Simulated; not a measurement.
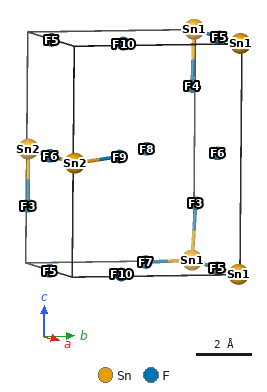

This is the input geometry for a relaxation of a crystal of SnF4 (a generated structure, set up in P1) (coarse preliminary run). The picture is a ball-and-stick view of the cell of the calculation, reduced to other axes, seen slightly off an axis. Lengths and directions refer to the drawn axes.

Level of theory: DFT PBE+D3(BJ), scalar-relativistic, plane waves, PAW.

Input
```yaml
crystal:
  lattice:
    - [-4.2001720096, 0.085393741, -0.0456166156]
    - [2.2199639536, -5.9346841816, 0.0257913261]
    - [0.091091481, -0.0042432377, 8.5527455839]
  atoms:
    - { symbol: Sn, position: [1.0127845193, 1.0068546479, 0.0010377989] }
    - { symbol: Sn, position: [0.9954091898, 0.9885215149, 0.4929967957] }
    - { symbol: F, position: [0.9706638148, 0.9965894069, 0.249185067] }
    - { symbol: F, position: [1.007300336, 1.0206149408, 0.7565854732] }
    - { symbol: F, position: [0.5027782399, 0.9939545976, -0.0039138081] }
    - { symbol: F, position: [0.5084742098, 0.9963182808, 0.4937693186] }
    - { symbol: F, position: [0.1834671053, 0.3224031728, 0.0050812791] }
    - { symbol: F, position: [0.1721458453, 0.3265609789, 0.4967044207] }
    - { symbol: F, position: [0.8400522487, 0.6784939999, 0.5089586111] }
    - { symbol: F, position: [0.8069244911, 0.6696884593, 0.999595044] }
basis:
  ecutwfc: 420
kpoints:
  mp_grid: { grid: [4, 4, 2] }
hamiltonian:
  xc: pbe
  dispersion: d3bj
scf:
  occupations: { method: gaussian, width: 0.1 }
  lower_state_search: "off"
output:
  forces: true
  stress: true
  eigenvalues: true
relax:
  adjacent_minimum: "off"
  f_tol: 0.025
  max_steps: 60
  cell: { stress_tol: 0.25 }
```

Command:
```bash
dft run input.yaml --threads 1 --pin off --max-ram 2560MiB --backend cpu --events-out ev --progress --plain --runs-dir out
```

### What does the optimiser find from here?

The largest move relative to the cell is that of F3, 0.60 Å along [−2 3 0]. By element the largest moves are F 0.60 Å, Sn 0.08 Å. The drawn cell changes as follows: a 4.201 → 4.160 Å (−1.0 %), b 6.175 → 5.677 Å (−8.1 %), c 8.553 → 7.995 Å (−6.5 %), α 89.6° → 89.8°, β 88.8° → 90.0°, γ 72.5° → 68.7°; the volume changes by −16.8 %. Some distances before and after: Sn2–F4 2.263 → 2.089 Å, Sn1–F10 1.987 → 1.891 Å, Sn2–F9 1.832 → 1.890 Å, Sn2–F6 2.138 → 2.080 Å. Among the angles between lasting bonds that change: Sn1–F3–Sn2 172.5° → 146.1°, F3–Sn2–F4 172.7° → 180.0°, F4–Sn2–F8 84.2° → 90.0°. Within 0.06 Å the space group is P1 at the start and Cmcm at the end; at a tighter tolerance small leftover displacements or strains of the cell lower it. The energy falls by 0.590 eV per cell of the calculation in 13 accepted moves (15 points after the start). Largest force component: 3.7 eV/Å at the start, 0.014 eV/Å at the end. Pressure: −2.71 GPa at the start and −0.13 GPa at the end. At 2 points the geometry stayed and the basis and grid were re-selected for the new cell (energy shift of 37.1 meV per cell of the calculation at most each time).

The structure at the end:

```
CELL_PARAMETERS angstrom
-4.15968 0.00383 -0.00043
2.09649 -5.29297 -0.01147
0.00461 0.01704 7.99471
ATOMIC_POSITIONS crystal
Sn 0.99997 0.99999 0.99999
Sn 0.00003 0.00001 0.49999
F 0.94202 0.88502 0.24965
F 0.05794 0.11498 0.75035
F 0.49996 0.99999 0.99998
F 0.50004 0.00002 0.49999
F 0.17228 0.34187 0.06983
F 0.17211 0.34176 0.43197
F 0.82804 0.65828 0.56806
F 0.82762 0.65808 0.93019
```

The end point in the same view:

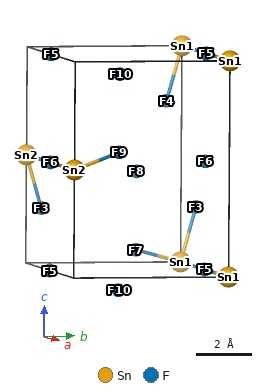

Run time: the PBE+D3(BJ) cell relaxation behind this (10 atoms in its input) needed 9.2 min (wall time) on one thread of Arm Neoverse N1, with a peak memory of 0.57 GiB. The host was shared, so the time is rough. The program was a development build.
